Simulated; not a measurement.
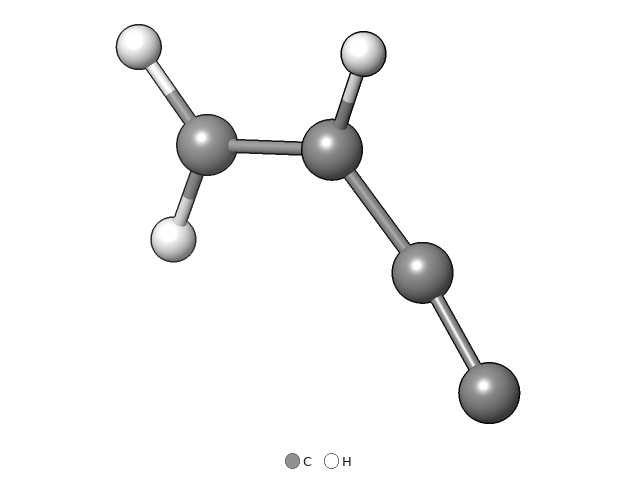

Charge 0, doublet. The geometry was computed by an optimisation with PBE0-D4/def2-TZVP. No frequency run is at hand to confirm it as a minimum. Level of theory: UKS PBE0-D4/def2-TZVP.

Predict the main results.

The species is C4H3.
- dipole moment: 4.78 D
- ⟨S²⟩ of the determinant: 0.804
- dispersion correction: −9.1 kJ/mol

Timing: a run of the PBE0-D4/def2-TZVP calculation behind this (7 atoms in its input) needed 81 s of wall time on 2 threads of Intel Xeon Platinum 8259CL. The host was shared with other jobs. The program was a development build.
